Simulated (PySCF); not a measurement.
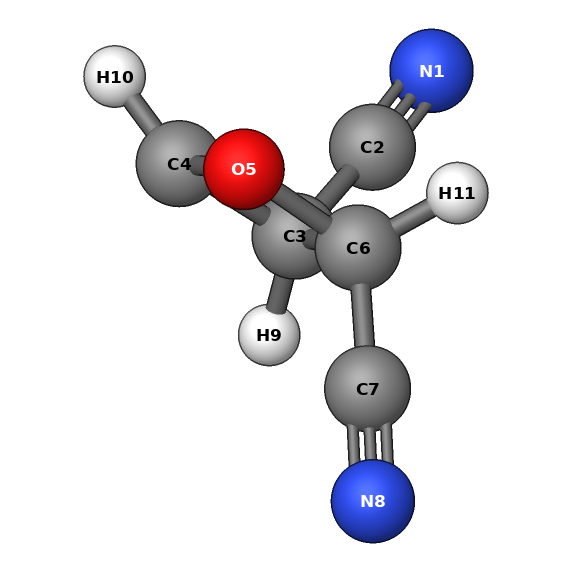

The questions are on Mulliken spin populations. Charge 0, doublet. Computed geometry: GFN2-xTB optimisation. No frequency run is at hand to confirm it as a minimum. Method: UKS B3LYP, pcH-1 on C H N O, non-relativistic (PySCF 2.14.0).

List the Mulliken spin populations.

```csv
atom,value (e)
N1,0.01
C2,0.02
C3,−0.04
C4,0.86
O5,0.15
C6,−0.01
C7,0.00
N8,0.00
H9,0.03
H10,−0.02
H11,0.00
```

Mulliken values depend strongly on the basis set.

The PySCF run behind this (11 atoms in its input) took 67 s (wall time) on one thread of Intel Xeon at 2.7 GHz, with a peak memory of 0.84 GiB. The host was shared with other jobs, which can slow a run.
